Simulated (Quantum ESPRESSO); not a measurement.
# Al (Fm-3m): coupling and resistivity with EPW, part 3 of 5

How strongly do phonons scatter the electrons of Al (Fm-3m), and how dense must the meshes be?

Quantum ESPRESSO 7.5; DFT LDA, scalar-relativistic, plane waves, PseudoDojo 0.4.1 norm-conserving pseudopotentials.

So far. Step 3 (Ground state): The Fermi level lies at 8.207 eV and the pressure is 0.02 GPa. Step 4 (Phonons on the coarse mesh): The lowest mode off the zone centre lies at 80.4 cm⁻¹ and the highest of all solved modes at 332 cm⁻¹, so the solved wavevectors are stable. The acoustic modes at the centre lie within 1.4 cm⁻¹ of zero before the sum rule is imposed.

**7. Wannier functions and couplings**

Projections Al s, p start 4 Wannier functions; states up to 5.0 eV over the Fermi level are frozen. Hamiltonian, force constants and couplings go to real space.

epw1.in reads:

```
--
&inputepw
   prefix = 'x'
   outdir = './tmp'
   dvscf_dir = './save'
   elph = .true.
   etf_mem = 1
   nbndsub = 4
   use_ws = .true.
   vme = 'wannier'
   asr_typ = 'crystal'
   nk1 = 12
   nk2 = 12
   nk3 = 12
   nq1 = 6
   nq2 = 6
   nq3 = 6
   amass(1) = 26.9815
   epwwrite = .true.
   epwread = .false.
   wannierize = .true.
   num_iter = 300
   dis_win_max = 43.05
   dis_froz_max = 13.207
   proj(1) = 'Al:s;p'
   wdata(1) = 'dis_num_iter = 600'
   wdata(2) = 'guiding_centres = .true.'
   wdata(3) = 'num_print_cycles = 50'
   wdata(4) = 'dis_mix_ratio = 0.7'
   band_plot = .true.
   filkf = 'path.dat'
   filqf = 'path.dat'
   fsthick = 100.0
   efermi_read = .true.
   fermi_energy = 8.2065
/
```

Started as:

```
$ OMP_NUM_THREADS=1 mpirun -n 16 epw.x -nk 16 -in epw1.in > epw1.out
```

The program printed:

```text
[the first part of the log is left out]
     Construct the Wigner-Seitz cell using Wannier centers and atomic positions
     Number of WS vectors for electrons     1957
     Number of WS vectors for phonons      279
     Number of WS vectors for electron-phonon      279
     Maximum number of cores for efficient parallelization      279
     Inside velocity step 1
     Velocity matrix elements calculated
     Writing Hamiltonian, Dynamical matrix and EP vertex in Wann rep to file
     ===================================================================
     Memory usage:  VmHWM =       356Mb
                   VmPeak =       955Mb
     ===================================================================
     Using q-mesh file: path.dat
     WARNING: q-point weigths do not add up to 1 [loadqmesh_serial]
     Size of q point mesh for interpolation:         45
     Using k-mesh file: path.dat
     WARNING: k-point weigths do not add up to 1 [loadkmesh_para]
     Size of k point mesh for interpolation:         45
     Fermi energy coarse grid =   8.103878 eV
     ===================================================================
     Fermi energy is read from the input file: Ef =   8.206500 eV
     ===================================================================
              ibndmin =     1  ebndmin =    -3.226 eV
              ibndmax =     4  ebndmax =    23.279 eV
     Number of ep-matrix elements per pool :          144 ~=    1.12 Kb (@ 8 bytes/ DP)
     We only need to compute       45 q-points
     ===================================================================
     Memory usage:  VmHWM =       356Mb
                   VmPeak =       955Mb
     ===================================================================
```

The job ended after 6.2 min (16 MPI ranks of Arm Neoverse V2, shared host).

This step gave:

```yaml
r_m_s_error_of_the_interpolated_bands_from_2_ev_under_to_1_ev_over_the_fermi_level: 33.6 meV
largest_error_in_that_range: 86.1 meV
spreads_of_the_wannier_functions: 2.314, 3.477, 3.477, 3.477 Å²
lowest_interpolated_frequency_on_the_path: 0 cm⁻¹
```

Electronic bands along the path, in eV, zero at the Fermi level; # counts the bands kept:

| point | #1 | #2 | #3 | #4 | #5 |
| --- | --- | --- | --- | --- | --- |
| K | -1.95 | -1.41 | -0.35 | 6.75 | 8.43 |
| Γ | -11.43 | 12.85 | 12.85 | 12.85 | 14.48 |
| L | -4.74 | -4.46 | 11.67 | 11.67 | 11.72 |
| W | -0.88 | -0.88 | 0.14 | 1.26 | 16.18 |
| X | -3.01 | -1.62 | 5.33 | 5.76 | 5.76 |

The same for Wannier interpolation:

| point | #1 | #2 | #3 | #4 |
| --- | --- | --- | --- | --- |
| K | -2.00 | -1.40 | -0.37 | 6.68 |
| Γ | -11.43 | 14.96 | 14.96 | 14.96 |
| L | -4.74 | -4.46 | 11.73 | 11.73 |
| W | -0.88 | -0.88 | 0.14 | 1.26 |
| X | -3.01 | -1.62 | 5.76 | 5.76 |

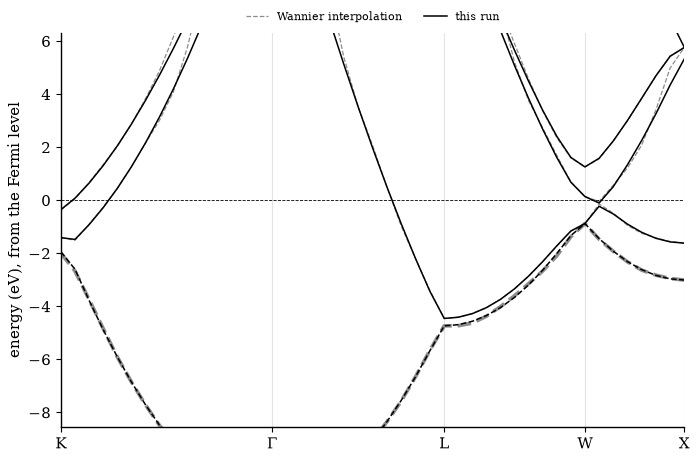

Electronic bands along the path; dashed: Wannier interpolation.

Phonon branches along the path, in cm⁻¹:

| point | branch 1 | branch 2 | branch 3 |
| --- | --- | --- | --- |
| K | 196 | 267 | 300 |
| Γ | 0 | 0 | 0 |
| L | 144 | 144 | 332 |
| W | 219 | 266 | 266 |
| X | 200 | 200 | 328 |

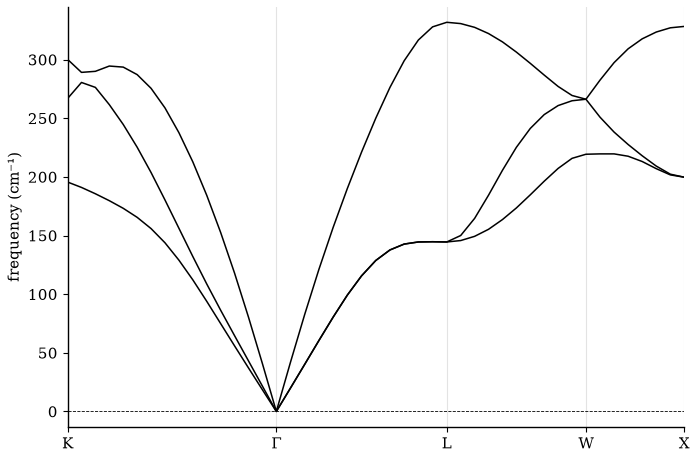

Phonon branches along the path.

Near the Fermi level the interpolated bands miss those of pw.x by 34 meV r.m.s. and 86 meV at most, each level matched to the nearest interpolated one, which blurs fine features of the Fermi surface.

**8. Coupling and Tc: fine k 20×20×20, q 10×10×10, width 0.15 eV, window 0.61 eV**

The couplings are interpolated to a fine mesh near the Fermi level; their sum gives α²F and λ, and the linearised gap equation gives Tc.

a2f-1.in reads:

```
--
&inputepw
   prefix = 'x'
   outdir = './tmp'
   dvscf_dir = './save'
   elph = .true.
   etf_mem = 1
   nbndsub = 4
   use_ws = .true.
   vme = 'wannier'
   asr_typ = 'crystal'
   nk1 = 12
   nk2 = 12
   nk3 = 12
   nq1 = 6
   nq2 = 6
   nq3 = 6
   amass(1) = 26.9815
   epwwrite = .false.
   epwread = .true.
   wannierize = .false.
   nkf1 = 20
   nkf2 = 20
   nkf3 = 20
   nqf1 = 10
   nqf2 = 10
   nqf3 = 10
   mp_mesh_k = .true.
   ephwrite = .true.
   eliashberg = .true.
   liso = .true.
   limag = .true.
   tc_linear = .true.
   tc_linear_solver = 'lapack'
   fsthick = 0.61
   degaussw = 0.15
   degaussq = 0.5
   nqstep = 500
   muc = 0.13
   wscut = 0.3
   nsiter = 500
   nstemp = 7
   temps = 0.5 1.0 2.0 4.0 8.0 16.0 32.0
/
```

Started as:

```
$ OMP_NUM_THREADS=1 mpirun -n 16 epw.x -nk 16 -in a2f-1.in > a2f-1.out
```

The program printed:

```text
[the first part of the log is left out]
            Electron smearing (eV) =    0.150000000000000D+00
                 Fermi window (eV) =    0.610000000000000D+00
     Finish writing .ephmat files
     ===================================================================
     Memory usage:  VmHWM =        41Mb
                   VmPeak =       647Mb
     ===================================================================
     Finish writing dos file x.dos
     Finish writing phdos files x.phdos and x.phdos_proj
     ===================================================================
     Solve isotropic Eliashberg equations
     ===================================================================
     Finish reading freq file
                  Fermi level (eV) =     8.2864427892E+00
     DOS(states/spin/eV/Unit Cell) =     1.8259587605E-01
            Electron smearing (eV) =     1.5000000000E-01
                 Fermi window (eV) =     6.1000000000E-01
     Nr irreducible k-points within the Fermi shell =        53 out of       256
           2 bands within the Fermi window
     Finish reading egnv file
     Max nr of q-points =       228
     Finish reading ikmap files
     Start reading .ephmat files
     Finish reading .ephmat files
     a2f file is not found to estimate initial gap: calculating a2f files
     Finish reading a2f file
     Electron-phonon coupling strength =    0.4510453
     Estimated Tc using McMillan expression =   1.2058 K for muc =   0.1300
     Estimated Tc using Allen-Dynes modified McMillan expression =   1.2254 K
     Estimated Tc using SISSO machine learning model =   1.2694 K
     Estimated w_log =  24.9996 meV
     Estimated BCS superconducting gap using McMillan Tc =   0.1829 meV
     WARNING WARNING WARNING
     The code may crash since tempsmax =   32.000 K is larger than McMillan Tc =     1.206 K
     Start: Solving (isotropic) linearized Eliashberg equation with solver = lapack
     For the first Temp.    0.50  K
       Total number of frequency points nsiw(     1) =   1108
       Cutoff frequency wscut =     0.3001
     Superconducting transition temp. Tc is the one which has Max. eigenvalue close to 1
      -----------------------------------------------------------------
             Temp.       Max.         nsiw     wscut    Nr. of iters
             (K)       eigenvalue    (itemp)   (eV)      to Converge
      -----------------------------------------------------------------
             0.50      1.4475474     1108      0.3001        1
             1.00      1.2303544      554      0.3002        1
             2.00      1.0149096      277      0.3005        1
             4.00      0.8022489      139      0.3021        1
             8.00      0.5929953       69      0.3010        1
            16.00      0.3919014       35      0.3075        1
            32.00      0.2050160       17      0.3032        1
      -----------------------------------------------------------------
     Finish: Solving (isotropic) linearized Eliashberg equation
```

It took 57 s on 16 MPI ranks.

This step gave:

- coupling constant λ: 0.4510
- log mean phonon energy ħω_log: 25.00 meV
- density of states at the Fermi level: 0.1826 states/eV a spin and cell
- Fermi level on the fine mesh: 8.286 eV

The a2F has structure finer than the step of the table below, so its rows give means over 2.5 meV, whole bins alone (the curve runs from 0.091 to 45.0 meV). Peaks (meV: height): 26.88: 0.415, 29.77: 0.468, 36.65: 1.08.

Table of a2F by phonon energy; means over each step:

| phonon energy (meV) | a2F |
| --- | --- |
| 2.5 | 0 |
| 5.0 | 0.0164 |
| 7.5 | 0.0119 |
| 10.0 | 0.0223 |
| 12.5 | 0.0501 |
| 15.0 | 0.0323 |
| 17.5 | 0.0765 |
| 20.0 | 0.133 |
| 22.5 | 0.168 |
| 25.0 | 0.195 |
| 27.5 | 0.193 |
| 30.0 | 0.246 |
| 32.5 | 0.200 |
| 35.0 | 0.356 |
| 37.5 | 0.626 |
| 40.0 | 0.125 |
| 42.5 | 3.8e-4 |

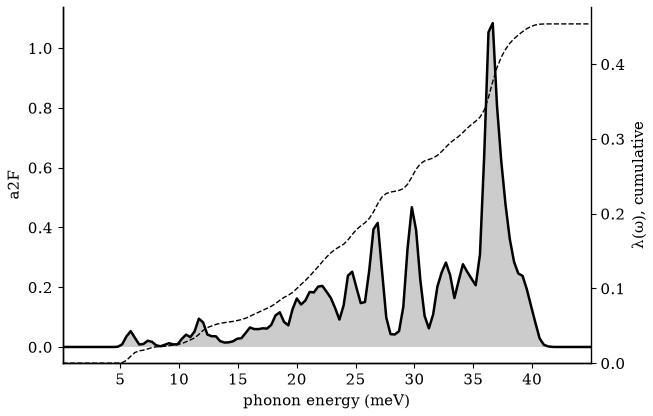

A2F, plotted against phonon energy. The dashed line is the running λ.

λ = 0.451 and ħω_log = 25.0 meV. The eigenvalue passes 1 near 2.1 K.

**9. Resistivity: fine k 24×24×24, q 12×12×12, adaptive width, window 0.32 eV**

The Boltzmann equation is solved by iteration on a fine mesh; only states within the window around the Fermi level enter.

bte-1.in reads:

```
--
&inputepw
   prefix = 'x'
   outdir = './tmp'
   dvscf_dir = './save'
   elph = .true.
   etf_mem = 1
   nbndsub = 4
   use_ws = .true.
   vme = 'wannier'
   asr_typ = 'crystal'
   nk1 = 12
   nk2 = 12
   nk3 = 12
   nq1 = 6
   nq2 = 6
   nq3 = 6
   amass(1) = 26.9815
   epwwrite = .false.
   epwread = .true.
   wannierize = .false.
   nkf1 = 24
   nkf2 = 24
   nkf3 = 24
   nqf1 = 12
   nqf2 = 12
   nqf3 = 12
   mp_mesh_k = .true.
   scattering = .true.
   iterative_bte = .true.
   epmatkqread = .false.
   assume_metal = .true.
   int_mob = .false.
   carrier = .false.
   ngaussw = -99
   mob_maxiter = 200
   broyden_beta = 0.7
   fsthick = 0.32
   degaussw = 0.0
   nstemp = 6
   temps = 150 200 273 300 400 500
   restart = .false.
   selecqread = .false.
/
```

Started as:

```
$ OMP_NUM_THREADS=1 mpirun -n 16 epw.x -nk 16 -in bte-1.in > bte-1.out
```

The program printed:

```text
[the first part of the log is left out]
     =============================================================================================
     Start solving iterative Boltzmann Transport Equation
     =============================================================================================
     Iteration number:         1
     =============================================================================================
       Temp     Fermi        DOS        Population SR                 Conductivity
        [K]      [eV]    [states/Ry] [carriers per cell]               [Ohm.cm]^-1
     =============================================================================================
      150.000   8.2564   0.30570E+01   0.00000E+00    0.122190E+07    0.384942E-12    0.271397E-11
                                      -0.17764E-13   -0.818002E-12    0.122190E+07   -0.151812E-10
                                       0.35527E-14   -0.233021E-11   -0.152052E-10    0.122190E+07
      200.000   8.2568   0.26793E+01   0.00000E+00    0.898873E+06   -0.962356E-13   -0.228734E-13
                                       0.11546E-13    0.115483E-11    0.898873E+06   -0.111874E-10
                                       0.13323E-13   -0.420256E-11   -0.103934E-10    0.898873E+06
      273.000   8.2571   0.25861E+01   0.00000E+00    0.634533E+06   -0.481178E-12    0.873071E-12
                                       0.44461E-14   -0.769885E-12    0.634533E+06   -0.637673E-11
                                      -0.62051E-14   -0.394828E-12   -0.175329E-11    0.634533E+06
      300.000   8.2572   0.26065E+01   0.00000E+00    0.572665E+06    0.577413E-12   -0.566886E-12
                                      -0.79962E-14   -0.479674E-12    0.572665E+06    0.963596E-11
                                       0.26585E-14   -0.203748E-12    0.399378E-11    0.572665E+06
      400.000   8.2575   0.27423E+01   0.88818E-15    0.427412E+06    0.000000E+00    0.292310E-14
                                       0.48824E-14   -0.385506E-12    0.427412E+06    0.173280E-11
                                       0.79884E-14   -0.390918E-12   -0.539070E-11    0.427412E+06
      500.000   8.2575   0.27732E+01   0.44409E-15    0.343769E+06    0.192471E-12    0.187169E-12
                                       0.13340E-14    0.193223E-12    0.343769E+06    0.751465E-12
                                      -0.17781E-14   -0.376821E-12    0.383890E-11    0.343769E+06
                                                      0.122190E+07    Max error
     [...]
     Iteration number:        31
     =============================================================================================
       Temp     Fermi        DOS        Population SR                 Conductivity
        [K]      [eV]    [states/Ry] [carriers per cell]               [Ohm.cm]^-1
     =============================================================================================
      150.000   8.2564   0.30570E+01   0.35527E-14    0.125995E+07    0.384942E-12   -0.751886E-12
                                       0.53291E-14   -0.187659E-11    0.125995E+07    0.916644E-11
                                       0.71054E-14    0.412247E-12    0.116445E-10    0.125995E+07
      200.000   8.2568   0.26793E+01   0.00000E+00    0.924588E+06    0.673649E-12   -0.117861E-11
                                      -0.17764E-14    0.240589E-11    0.924588E+06   -0.654402E-11
                                      -0.35527E-14   -0.150815E-11    0.115483E-11    0.924588E+06
      273.000   8.2571   0.25861E+01   0.00000E+00    0.651769E+06   -0.577413E-12    0.586261E-12
                                      -0.82399E-17   -0.578259E-12    0.651769E+06   -0.519578E-11
                                       0.88653E-14    0.565276E-12    0.140474E-10    0.651769E+06
      300.000   8.2572   0.26065E+01   0.00000E+00    0.588010E+06   -0.192471E-12   -0.567835E-12
                                       0.88731E-15   -0.384566E-12    0.588010E+06    0.247694E-11
                                      -0.53308E-14   -0.395116E-12    0.132625E-11    0.588010E+06
      400.000   8.2575   0.27423E+01  -0.88818E-15    0.439234E+06   -0.769885E-12   -0.134499E-11
                                      -0.22135E-14    0.969874E-13    0.439234E+06   -0.386333E-11
                                      -0.93398E-14    0.776229E-12   -0.347801E-11    0.439234E+06
      500.000   8.2575   0.27732E+01   0.00000E+00    0.353446E+06   -0.192471E-12    0.487482E-12
                                      -0.13375E-14    0.000000E+00    0.353446E+06   -0.269384E-11
                                      -0.17885E-14    0.682440E-12    0.250212E-11    0.353446E+06
                                                      0.518281E-06    Max error
```

It took 50 s on 16 MPI ranks.

Numbers from this step:

```yaml
iterations: 31
resistivity_at_300_k: 1.701 μΩ cm
```

Resistivity, by row:

| T (K) | rho_xx (μΩ cm) | rho_yy | rho_zz | relaxation-time approximation, mean of the axes (μΩ cm) |
| --- | --- | --- | --- | --- |
| 150 | 0.7937 | 0.7937 | 0.7937 | 0.9559 |
| 200 | 1.082 | 1.082 | 1.082 | 1.292 |
| 273 | 1.534 | 1.534 | 1.534 | 1.821 |
| 300 | 1.701 | 1.701 | 1.701 | 2.016 |
| 400 | 2.277 | 2.277 | 2.277 | 2.705 |
| 500 | 2.829 | 2.829 | 2.829 | 3.365 |

ρ(300 K) = 1.70 μΩ cm; the relaxation-time start gave 2.02. One mesh does not show convergence. The largest adaptive width printed is 1.07 eV, against a window of 0.32 eV outside which no state is counted.

**10. Coupling and Tc, input with a fault, fine q mesh 10×10×10, fine mesh 10×10×10**

Another input is tried.

bad.in reads:

```
--
&inputepw
   prefix = 'x'
   outdir = './tmp'
   dvscf_dir = './save'
   elph = .true.
   etf_mem = 1
   nbndsub = 4
   use_ws = .true.
   vme = 'wannier'
   asr_typ = 'crystal'
   nk1 = 12
   nk2 = 12
   nk3 = 12
   nq1 = 6
   nq2 = 6
   nq3 = 6
   amass(1) = 26.9815
   epwwrite = .false.
   epwread = .true.
   wannierize = .false.
   nkf1 = 10
   nkf2 = 10
   nkf3 = 10
   nqf1 = 10
   nqf2 = 10
   nqf3 = 10
   mp_mesh_k = .true.
   ephwrite = .true.
   eliashberg = .true.
   liso = .true.
   limag = .true.
   tc_linear = .true.
   tc_linear_solver = 'lapack'
   fsthick = 0.4
   degaussw = 0.01
   degaussq = 0.5
   nqstep = 500
   muc = 0.13
   wscut = 0.3
   nsiter = 500
   nstemp = 7
   temps = 0.5 1.0 2.0 4.0 8.0 16.0 32.0
/
```

Started as:

```
$ OMP_NUM_THREADS=1 mpirun -n 16 epw.x -nk 16 -in bad.in > bad.out
```

The program printed:

```text
[the first part of the log is left out]
                  Fermi level (eV) =    0.841615458805924D+01
     DOS(states/spin/eV/Unit Cell) =    0.398111004355122D+01
            Electron smearing (eV) =    0.100000000000000D-01
                 Fermi window (eV) =    0.400000000000000D+00
     Finish writing .ephmat files
     ===================================================================
     Memory usage:  VmHWM =        41Mb
                   VmPeak =       647Mb
     ===================================================================
     Finish writing dos file x.dos
     Finish writing phdos files x.phdos and x.phdos_proj
     ===================================================================
     Solve isotropic Eliashberg equations
     ===================================================================
     Finish reading freq file
                  Fermi level (eV) =     8.4161545881E+00
     DOS(states/spin/eV/Unit Cell) =     3.9811100436E+00
            Electron smearing (eV) =     1.0000000000E-02
                 Fermi window (eV) =     4.0000000000E-01
     Nr irreducible k-points within the Fermi shell =         8 out of        47
           1 bands within the Fermi window
     Finish reading egnv file
     Max nr of q-points =       192
     Finish reading ikmap files
     Start reading .ephmat files
     Finish reading .ephmat files
     a2f file is not found to estimate initial gap: calculating a2f files
     Finish reading a2f file
     Electron-phonon coupling strength =    5.9752302
     Estimated Tc using McMillan expression =  68.2833 K for muc =   0.1300
     Estimated Tc using Allen-Dynes modified McMillan expression = 104.0205 K
     Estimated Tc using SISSO machine learning model = 128.8650 K
     Estimated w_log =  27.3053 meV
     Estimated BCS superconducting gap using McMillan Tc =  10.3562 meV
     Start: Solving (isotropic) linearized Eliashberg equation with solver = lapack
     For the first Temp.    0.50  K
       Total number of frequency points nsiw(     1) =   1108
       Cutoff frequency wscut =     0.3001
     Superconducting transition temp. Tc is the one which has Max. eigenvalue close to 1
      -----------------------------------------------------------------
             Temp.       Max.         nsiw     wscut    Nr. of iters
             (K)       eigenvalue    (itemp)   (eV)      to Converge
      -----------------------------------------------------------------
             0.50     29.7359450     1108      0.3001        1
             1.00     25.7425662      554      0.3002        1
             2.00     21.7672201      277      0.3005        1
             4.00     17.8178413      139      0.3021        1
             8.00     13.9080265       69      0.3010        1
            16.00     10.0516031       35      0.3075        1
            32.00      6.3032679       17      0.3032        1
      -----------------------------------------------------------------
     Finish: Solving (isotropic) linearized Eliashberg equation
```

Wall time 39 s (16 MPI ranks).

Numbers from this step:

```
coupling constant λ                  : 5.975
log mean phonon energy ħω_log        : 27.31 meV
density of states at the Fermi level : 3.981 states/eV a spin and cell
Fermi level on the fine mesh         : 8.416 eV
```

This input has a delta width far below the mesh spacing, and its λ = 5.98 is no result.

(Continued in part 4 of 5.)

[The logs of pw.x and epw.x are selected lines.]

[Logs are printed without paths, hosts, clocks, repeated set-up lines and the standing remarks that a program may print on its own settings, such as how far it seeks lower states.]

[Hosts, paths, dates, database ids (printed as entryN), source tags and the programs' standing remarks are cut or masked in the printed files.]
